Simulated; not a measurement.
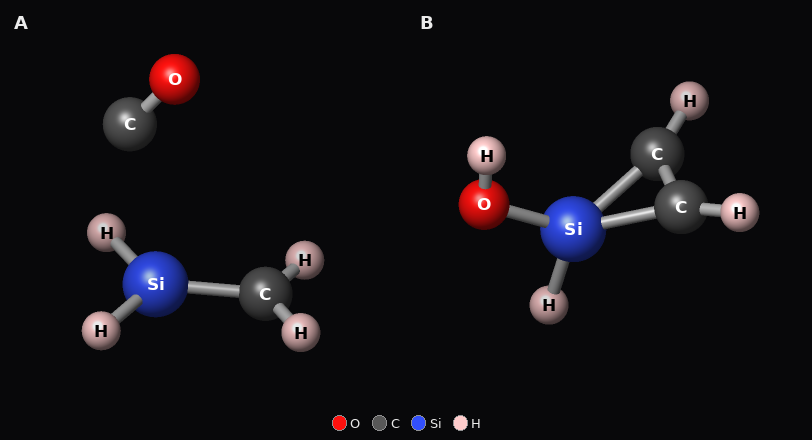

2 stationary structures of one formula. Geometries: PBE0-D4/def2-TZVP. Electronic energies: ωB97M-V/def2-TZVPP, without zero-point energy. No frequency run is at hand to confirm each as a minimum. Each is one conformer, not always the lowest.

Question: Which is lowest in energy, and by how much?

Answer: B is lowest (Cs); A lies 37.6 kcal/mol above it (Cs).

Time and hardware: of two timed runs behind this (wB97M-V/def2-TZVPP), the shorter took 8 s of wall time and the longer 8.5 s, on 2 threads of Arm Neoverse V1 or Arm Neoverse V2. Shared hosts; development build.
